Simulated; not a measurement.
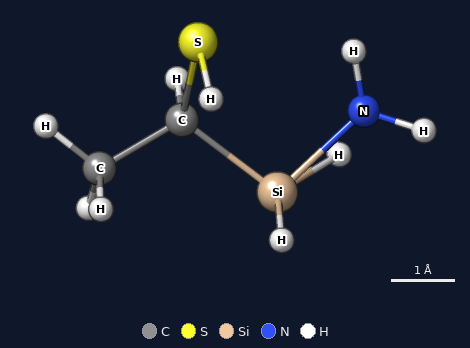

Fig. 1: The input geometry (ball-and-stick view, seen at a tilt).

Molecular dynamics, with input and output: C2H9NSSi (part 1 of 3)

- system: C2H9NSSi
- method: RKS BLYP/6-31G*

It belongs to a series of runs on one base structure; here: dynamics from the highest image of the converged band.

## The input
```yaml
crystal:
  periodic: [false, false, false]
  atoms:
    - { symbol: C, position_ang: [-1.893343, 0.309755, 0.777456] }
    - { symbol: C, position_ang: [-0.589102, 0.49072, -0.029773] }
    - { symbol: S, position_ang: [0.566919, 1.758153, 0.764572] }
    - { symbol: Si, position_ang: [0.306788, -1.188923, -0.407786] }
    - { symbol: "N", position_ang: [1.865463, -0.537705, -1.295668] }
    - { symbol: H, position_ang: [-2.398512, 1.273474, 0.954875] }
    - { symbol: H, position_ang: [-1.697095, -0.152597, 1.759925] }
    - { symbol: H, position_ang: [-2.591319, -0.350033, 0.229622] }
    - { symbol: H, position_ang: [-0.825322, 0.975731, -0.993521] }
    - { symbol: H, position_ang: [0.89245, 1.00769, 1.856858] }
    - { symbol: H, position_ang: [0.684063, -1.703042, 0.978405] }
    - { symbol: H, position_ang: [0.845696, -1.209683, -1.990209] }
    - { symbol: H, position_ang: [2.142579, 0.45702, -1.209133] }
    - { symbol: H, position_ang: [2.67784, -1.159861, -1.366621] }
basis:
  gaussian: { orbitals: "6-31G*" }
hamiltonian:
  xc: blyp
md:
  timestep: 0.5
  n_steps: 200
  ensemble: nve
  temperature: 300.0
  initial_velocities: maxwell_boltzmann
  seed: 9133
```

Command:
```bash
dft run input.yaml --threads 2 --pin off --max-ram 3072MiB --backend cpu --events-out ev --progress --plain --runs-dir out
```

## The program's output
```
Engine: dft, x86_64-unknown-linux-gnu
Functional definition: BLYP
  parameter beta = 0.0042
  parameter a = 0.04918
  parameter b = 0.132
  parameter c = 0.2533
  parameter d = 0.349
  exchange = b88_x(beta = beta)
  correlation = lyp_c(a = a, b = b, c = c, d = d)
1334 factors; their error is unknown
mean field evaluation 1: about -22403.7641 eV, gradient 8.0e1 eV
mean field evaluation 2: about -22349.9324 eV, gradient 1.5e2 eV
mean field evaluation 4: about -22416.8039 eV, gradient 2.1e1 eV
mean field evaluation 8: about -22418.1095 eV, gradient 1.8e-1 eV
mean field evaluation 16: about -22418.0069 eV, gradient 3.7e-3 eV
mean field -22418.00685155 eV, -823.8465563236 hartree, gradient 1.4e-5 eV, S^2 0.000000; 0 other end points of the search recorded, 0 dependent functions left out
the calculation of the forces begins
reference -22418.00719625 eV, -823.8465689912 hartree; 29, 29 occupied and 72, 72 virtual orbitals, 1334 factors
md step     0: t =     0.00 fs  T =   300.0 K  F+E_penalty+E_count = -22418.00685155 eV  E_kin = 0.465336 eV  conserved = -22417.54151555 eV  (31 SCF iters)
these checks for a lower state are left out or cut short: starts, cluster_reference, orbital_swaps, neighbouring_geometries, increment
1334 factors; their error is unknown
mean field -22417.99880015 eV, -823.8462604400 hartree, gradient 1.8e-5 eV, S^2 0.000000; 0 other end points of the search recorded, 0 dependent functions left out
the calculation of the forces begins
reference -22417.99914512 eV, -823.8462731174 hartree; 29, 29 occupied and 72, 72 virtual orbitals, 1334 factors
md step     1: t =     0.50 fs  T =   294.9 K  F+E_penalty+E_count = -22417.99880015 eV  E_kin = 0.457383 eV  conserved = -22417.54141765 eV  (33 SCF iters)
[... from here on the SCF iterations and repeated set-up lines of each step are left out, up to the last step ...]
md step     2: t =     1.00 fs  T =   280.4 K  F+E_penalty+E_count = -22417.97601557 eV  E_kin = 0.434920 eV  conserved = -22417.54109560 eV  (33 SCF iters)
md step     3: t =     1.50 fs  T =   259.8 K  F+E_penalty+E_count = -22417.94361590 eV  E_kin = 0.402968 eV  conserved = -22417.54064750 eV  (33 SCF iters)
md step     4: t =     2.00 fs  T =   237.5 K  F+E_penalty+E_count = -22417.90864308 eV  E_kin = 0.368418 eV  conserved = -22417.54022473 eV  (33 SCF iters)
md step     5: t =     2.50 fs  T =   217.8 K  F+E_penalty+E_count = -22417.87772587 eV  E_kin = 0.337760 eV  conserved = -22417.53996613 eV  (33 SCF iters)
md step     6: t =     3.00 fs  T =   203.1 K  F+E_penalty+E_count = -22417.85496128 eV  E_kin = 0.315034 eV  conserved = -22417.53992719 eV  (32 SCF iters)
md step     7: t =     3.50 fs  T =   194.0 K  F+E_penalty+E_count = -22417.84104880 eV  E_kin = 0.300988 eV  conserved = -22417.54006065 eV  (32 SCF iters)
md step     8: t =     4.00 fs  T =   189.4 K  F+E_penalty+E_count = -22417.83397058 eV  E_kin = 0.293709 eV  conserved = -22417.54026134 eV  (33 SCF iters)
md step     9: t =     4.50 fs  T =   187.0 K  F+E_penalty+E_count = -22417.83057074 eV  E_kin = 0.290136 eV  conserved = -22417.54043488 eV  (33 SCF iters)
md step    10: t =     5.00 fs  T =   185.4 K  F+E_penalty+E_count = -22417.82803470 eV  E_kin = 0.287500 eV  conserved = -22417.54053445 eV  (33 SCF iters)
md step    11: t =     5.50 fs  T =   183.2 K  F+E_penalty+E_count = -22417.82468050 eV  E_kin = 0.284124 eV  conserved = -22417.54055675 eV  (33 SCF iters)
md step    12: t =     6.00 fs  T =   180.2 K  F+E_penalty+E_count = -22417.82008613 eV  E_kin = 0.279570 eV  conserved = -22417.54051639 eV  (33 SCF iters)
md step    13: t =     6.50 fs  T =   177.0 K  F+E_penalty+E_count = -22417.81490610 eV  E_kin = 0.274481 eV  conserved = -22417.54042551 eV  (33 SCF iters)
md step    14: t =     7.00 fs  T =   174.3 K  F+E_penalty+E_count = -22417.81067565 eV  E_kin = 0.270386 eV  conserved = -22417.54028989 eV  (33 SCF iters)
md step    15: t =     7.50 fs  T =   173.8 K  F+E_penalty+E_count = -22417.80966859 eV  E_kin = 0.269548 eV  conserved = -22417.54012015 eV  (33 SCF iters)
md step    16: t =     8.00 fs  T =   177.1 K  F+E_penalty+E_count = -22417.81467329 eV  E_kin = 0.274729 eV  conserved = -22417.53994421 eV  (33 SCF iters)
md step    17: t =     8.50 fs  T =   186.1 K  F+E_penalty+E_count = -22417.82852579 eV  E_kin = 0.288720 eV  conserved = -22417.53980589 eV  (33 SCF iters)
md step    18: t =     9.00 fs  T =   202.2 K  F+E_penalty+E_count = -22417.85341934 eV  E_kin = 0.313669 eV  conserved = -22417.53975023 eV  (33 SCF iters)
md step    19: t =     9.50 fs  T =   225.9 K  F+E_penalty+E_count = -22417.89025195 eV  E_kin = 0.350458 eV  conserved = -22417.53979405 eV  (33 SCF iters)
md step    20: t =    10.00 fs  T =   256.9 K  F+E_penalty+E_count = -22417.93842433 eV  E_kin = 0.398514 eV  conserved = -22417.53991047 eV  (32 SCF iters)
md step    21: t =    10.50 fs  T =   294.2 K  F+E_penalty+E_count = -22417.99631061 eV  E_kin = 0.456268 eV  conserved = -22417.54004303 eV  (32 SCF iters)
md step    22: t =    11.00 fs  T =   336.5 K  F+E_penalty+E_count = -22418.06216012 eV  E_kin = 0.522001 eV  conserved = -22417.54015870 eV  (32 SCF iters)
md step    23: t =    11.50 fs  T =   383.2 K  F+E_penalty+E_count = -22418.13466077 eV  E_kin = 0.594350 eV  conserved = -22417.54031096 eV  (32 SCF iters)
md step    24: t =    12.00 fs  T =   433.0 K  F+E_penalty+E_count = -22418.21225630 eV  E_kin = 0.671591 eV  conserved = -22417.54066547 eV  (32 SCF iters)
md step    25: t =    12.50 fs  T =   483.2 K  F+E_penalty+E_count = -22418.29091656 eV  E_kin = 0.749492 eV  conserved = -22417.54142438 eV  (31 SCF iters)
md step    26: t =    13.00 fs  T =   528.0 K  F+E_penalty+E_count = -22418.36158492 eV  E_kin = 0.818989 eV  conserved = -22417.54259560 eV  (32 SCF iters)
md step    27: t =    13.50 fs  T =   558.9 K  F+E_penalty+E_count = -22418.41061577 eV  E_kin = 0.866937 eV  conserved = -22417.54367900 eV  (32 SCF iters)
md step    28: t =    14.00 fs  T =   569.8 K  F+E_penalty+E_count = -22418.42738759 eV  E_kin = 0.883795 eV  conserved = -22417.54359270 eV  (32 SCF iters)
md step    29: t =    14.50 fs  T =   565.8 K  F+E_penalty+E_count = -22418.41907229 eV  E_kin = 0.877556 eV  conserved = -22417.54151610 eV  (32 SCF iters)
md step    30: t =    15.00 fs  T =   568.1 K  F+E_penalty+E_count = -22418.41971679 eV  E_kin = 0.881132 eV  conserved = -22417.53858453 eV  (32 SCF iters)
md step    31: t =    15.50 fs  T =   602.2 K  F+E_penalty+E_count = -22418.47195380 eV  E_kin = 0.934140 eV  conserved = -22417.53781356 eV  (32 SCF iters)
md step    32: t =    16.00 fs  T =   674.0 K  F+E_penalty+E_count = -22418.58599471 eV  E_kin = 1.045517 eV  conserved = -22417.54047783 eV  (32 SCF iters)
md step    33: t =    16.50 fs  T =   760.4 K  F+E_penalty+E_count = -22418.72359064 eV  E_kin = 1.179433 eV  conserved = -22417.54415768 eV  (32 SCF iters)
md step    34: t =    17.00 fs  T =   828.2 K  F+E_penalty+E_count = -22418.83074100 eV  E_kin = 1.284702 eV  conserved = -22417.54603939 eV  (32 SCF iters)
md step    35: t =    17.50 fs  T =   858.5 K  F+E_penalty+E_count = -22418.87730596 eV  E_kin = 1.331623 eV  conserved = -22417.54568312 eV  (32 SCF iters)
md step    36: t =    18.00 fs  T =   851.9 K  F+E_penalty+E_count = -22418.86556875 eV  E_kin = 1.321401 eV  conserved = -22417.54416805 eV  (32 SCF iters)
md step    37: t =    18.50 fs  T =   821.2 K  F+E_penalty+E_count = -22418.81626873 eV  E_kin = 1.273746 eV  conserved = -22417.54252293 eV  (32 SCF iters)
md step    38: t =    19.00 fs  T =   781.6 K  F+E_penalty+E_count = -22418.75354916 eV  E_kin = 1.212319 eV  conserved = -22417.54123030 eV  (32 SCF iters)
md step    39: t =    19.50 fs  T =   745.8 K  F+E_penalty+E_count = -22418.69717451 eV  E_kin = 1.156792 eV  conserved = -22417.54038278 eV  (31 SCF iters)
md step    40: t =    20.00 fs  T =   722.5 K  F+E_penalty+E_count = -22418.66058368 eV  E_kin = 1.120674 eV  conserved = -22417.53990937 eV  (32 SCF iters)
md step    41: t =    20.50 fs  T =   716.8 K  F+E_penalty+E_count = -22418.65159140 eV  E_kin = 1.111882 eV  conserved = -22417.53970943 eV  (32 SCF iters)
md step    42: t =    21.00 fs  T =   731.1 K  F+E_penalty+E_count = -22418.67370955 eV  E_kin = 1.134000 eV  conserved = -22417.53970995 eV  (32 SCF iters)
md step    43: t =    21.50 fs  T =   765.4 K  F+E_penalty+E_count = -22418.72713381 eV  E_kin = 1.187237 eV  conserved = -22417.53989723 eV  (32 SCF iters)
md step    44: t =    22.00 fs  T =   817.8 K  F+E_penalty+E_count = -22418.80887949 eV  E_kin = 1.268539 eV  conserved = -22417.54034026 eV  (32 SCF iters)
md step    45: t =    22.50 fs  T =   883.6 K  F+E_penalty+E_count = -22418.91179960 eV  E_kin = 1.370627 eV  conserved = -22417.54117263 eV  (32 SCF iters)
md step    46: t =    23.00 fs  T =   954.3 K  F+E_penalty+E_count = -22419.02276166 eV  E_kin = 1.480235 eV  conserved = -22417.54252664 eV  (31 SCF iters)
md step    47: t =    23.50 fs  T =  1016.5 K  F+E_penalty+E_count = -22419.12105559 eV  E_kin = 1.576664 eV  conserved = -22417.54439152 eV  (31 SCF iters)
md step    48: t =    24.00 fs  T =  1052.7 K  F+E_penalty+E_count = -22419.17922013 eV  E_kin = 1.632844 eV  conserved = -22417.54637586 eV  (31 SCF iters)
md step    49: t =    24.50 fs  T =  1045.9 K  F+E_penalty+E_count = -22419.16976721 eV  E_kin = 1.622320 eV  conserved = -22417.54744739 eV  (31 SCF iters)
md step    50: t =    25.00 fs  T =   989.5 K  F+E_penalty+E_count = -22419.08098576 eV  E_kin = 1.534862 eV  conserved = -22417.54612370 eV  (31 SCF iters)
md step    51: t =    25.50 fs  T =   899.6 K  F+E_penalty+E_count = -22418.93741299 eV  E_kin = 1.395445 eV  conserved = -22417.54196805 eV  (31 SCF iters)
md step    52: t =    26.00 fs  T =   815.7 K  F+E_penalty+E_count = -22418.80278447 eV  E_kin = 1.265189 eV  conserved = -22417.53759574 eV  (32 SCF iters)
md step    53: t =    26.50 fs  T =   776.1 K  F+E_penalty+E_count = -22418.74087971 eV  E_kin = 1.203840 eV  conserved = -22417.53703995 eV  (32 SCF iters)
md step    54: t =    27.00 fs  T =   786.3 K  F+E_penalty+E_count = -22418.76021817 eV  E_kin = 1.219688 eV  conserved = -22417.54053059 eV  (32 SCF iters)
md step    55: t =    27.50 fs  T =   816.3 K  F+E_penalty+E_count = -22418.81045375 eV  E_kin = 1.266156 eV  conserved = -22417.54429740 eV  (32 SCF iters)
md step    56: t =    28.00 fs  T =   830.3 K  F+E_penalty+E_count = -22418.83354402 eV  E_kin = 1.287875 eV  conserved = -22417.54566897 eV  (32 SCF iters)
md step    57: t =    28.50 fs  T =   811.7 K  F+E_penalty+E_count = -22418.80389809 eV  E_kin = 1.259012 eV  conserved = -22417.54488592 eV  (32 SCF iters)
md step    58: t =    29.00 fs  T =   764.2 K  F+E_penalty+E_count = -22418.72863358 eV  E_kin = 1.185379 eV  conserved = -22417.54325413 eV  (32 SCF iters)
md step    59: t =    29.50 fs  T =   701.6 K  F+E_penalty+E_count = -22418.62989157 eV  E_kin = 1.088210 eV  conserved = -22417.54168134 eV  (30 SCF iters)
md step    60: t =    30.00 fs  T =   638.5 K  F+E_penalty+E_count = -22418.53082250 eV  E_kin = 0.990326 eV  conserved = -22417.54049652 eV  (32 SCF iters)
md step    61: t =    30.50 fs  T =   586.7 K  F+E_penalty+E_count = -22418.44968525 eV  E_kin = 0.909970 eV  conserved = -22417.53971501 eV  (32 SCF iters)
md step    62: t =    31.00 fs  T =   554.2 K  F+E_penalty+E_count = -22418.39885368 eV  E_kin = 0.859578 eV  conserved = -22417.53927578 eV  (32 SCF iters)
md step    63: t =    31.50 fs  T =   545.5 K  F+E_penalty+E_count = -22418.38530291 eV  E_kin = 0.846145 eV  conserved = -22417.53915751 eV  (32 SCF iters)
md step    64: t =    32.00 fs  T =   561.7 K  F+E_penalty+E_count = -22418.41072165 eV  E_kin = 0.871303 eV  conserved = -22417.53941902 eV  (32 SCF iters)
md step    65: t =    32.50 fs  T =   599.8 K  F+E_penalty+E_count = -22418.47060643 eV  E_kin = 0.930420 eV  conserved = -22417.54018597 eV  (32 SCF iters)
md step    66: t =    33.00 fs  T =   651.7 K  F+E_penalty+E_count = -22418.55252875 eV  E_kin = 1.010930 eV  conserved = -22417.54159868 eV  (32 SCF iters)
md step    67: t =    33.50 fs  T =   703.2 K  F+E_penalty+E_count = -22418.63449422 eV  E_kin = 1.090810 eV  conserved = -22417.54368402 eV  (32 SCF iters)
md step    68: t =    34.00 fs  T =   734.5 K  F+E_penalty+E_count = -22418.68544111 eV  E_kin = 1.139334 eV  conserved = -22417.54610670 eV  (32 SCF iters)
md step    69: t =    34.50 fs  T =   724.5 K  F+E_penalty+E_count = -22418.67165859 eV  E_kin = 1.123853 eV  conserved = -22417.54780606 eV  (32 SCF iters)
md step    70: t =    35.00 fs  T =   662.0 K  F+E_penalty+E_count = -22418.57386941 eV  E_kin = 1.026905 eV  conserved = -22417.54696472 eV  (32 SCF iters)
md step    71: t =    35.50 fs  T =   561.3 K  F+E_penalty+E_count = -22418.41314481 eV  E_kin = 0.870622 eV  conserved = -22417.54252294 eV  (32 SCF iters)
md step    72: t =    36.00 fs  T =   467.1 K  F+E_penalty+E_count = -22418.26159197 eV  E_kin = 0.724510 eV  conserved = -22417.53708182 eV  (32 SCF iters)
md step    73: t =    36.50 fs  T =   428.5 K  F+E_penalty+E_count = -22418.20057271 eV  E_kin = 0.664612 eV  conserved = -22417.53596061 eV  (32 SCF iters)
md step    74: t =    37.00 fs  T =   455.4 K  F+E_penalty+E_count = -22418.24655047 eV  E_kin = 0.706379 eV  conserved = -22417.54017173 eV  (32 SCF iters)
md step    75: t =    37.50 fs  T =   510.9 K  F+E_penalty+E_count = -22418.33733708 eV  E_kin = 0.792406 eV  conserved = -22417.54493064 eV  (33 SCF iters)
md step    76: t =    38.00 fs  T =   548.6 K  F+E_penalty+E_count = -22418.39754742 eV  E_kin = 0.850949 eV  conserved = -22417.54659871 eV  (33 SCF iters)
md step    77: t =    38.50 fs  T =   546.8 K  F+E_penalty+E_count = -22418.39367911 eV  E_kin = 0.848127 eV  conserved = -22417.54555245 eV  (33 SCF iters)
md step    78: t =    39.00 fs  T =   509.6 K  F+E_penalty+E_count = -22418.33406980 eV  E_kin = 0.790500 eV  conserved = -22417.54356980 eV  (31 SCF iters)
md step    79: t =    39.50 fs  T =   453.2 K  F+E_penalty+E_count = -22418.24470388 eV  E_kin = 0.702929 eV  conserved = -22417.54177526 eV  (33 SCF iters)
md step    80: t =    40.00 fs  T =   394.0 K  F+E_penalty+E_count = -22418.15156041 eV  E_kin = 0.611091 eV  conserved = -22417.54046949 eV  (33 SCF iters)
md step    81: t =    40.50 fs  T =   345.0 K  F+E_penalty+E_count = -22418.07467424 eV  E_kin = 0.535107 eV  conserved = -22417.53956765 eV  (33 SCF iters)
md step    82: t =    41.00 fs  T =   315.5 K  F+E_penalty+E_count = -22418.02838503 eV  E_kin = 0.489434 eV  conserved = -22417.53895093 eV  (33 SCF iters)
md step    83: t =    41.50 fs  T =   312.0 K  F+E_penalty+E_count = -22418.02257092 eV  E_kin = 0.483948 eV  conserved = -22417.53862262 eV  (33 SCF iters)
md step    84: t =    42.00 fs  T =   337.6 K  F+E_penalty+E_count = -22418.06233320 eV  E_kin = 0.523603 eV  conserved = -22417.53872978 eV  (33 SCF iters)
md step    85: t =    42.50 fs  T =   390.8 K  F+E_penalty+E_count = -22418.14572610 eV  E_kin = 0.606228 eV  conserved = -22417.53949766 eV  (33 SCF iters)
md step    86: t =    43.00 fs  T =   463.8 K  F+E_penalty+E_count = -22418.26056135 eV  E_kin = 0.719459 eV  conserved = -22417.54110190 eV  (33 SCF iters)
md step    87: t =    43.50 fs  T =   540.8 K  F+E_penalty+E_count = -22418.38232448 eV  E_kin = 0.838847 eV  conserved = -22417.54347796 eV  (33 SCF iters)
md step    88: t =    44.00 fs  T =   599.7 K  F+E_penalty+E_count = -22418.47622856 eV  E_kin = 0.930202 eV  conserved = -22417.54602645 eV  (33 SCF iters)
md step    89: t =    44.50 fs  T =   619.1 K  F+E_penalty+E_count = -22418.50767097 eV  E_kin = 0.960347 eV  conserved = -22417.54732417 eV  (33 SCF iters)
```

The BLYP/6-31G* dynamics run behind this (14 atoms in its input) took 5.4 min on 2 threads of Intel Xeon Platinum 8488C (Sapphire Rapids), with a peak memory of 0.19 GiB. The host was shared, and the program was a development build.
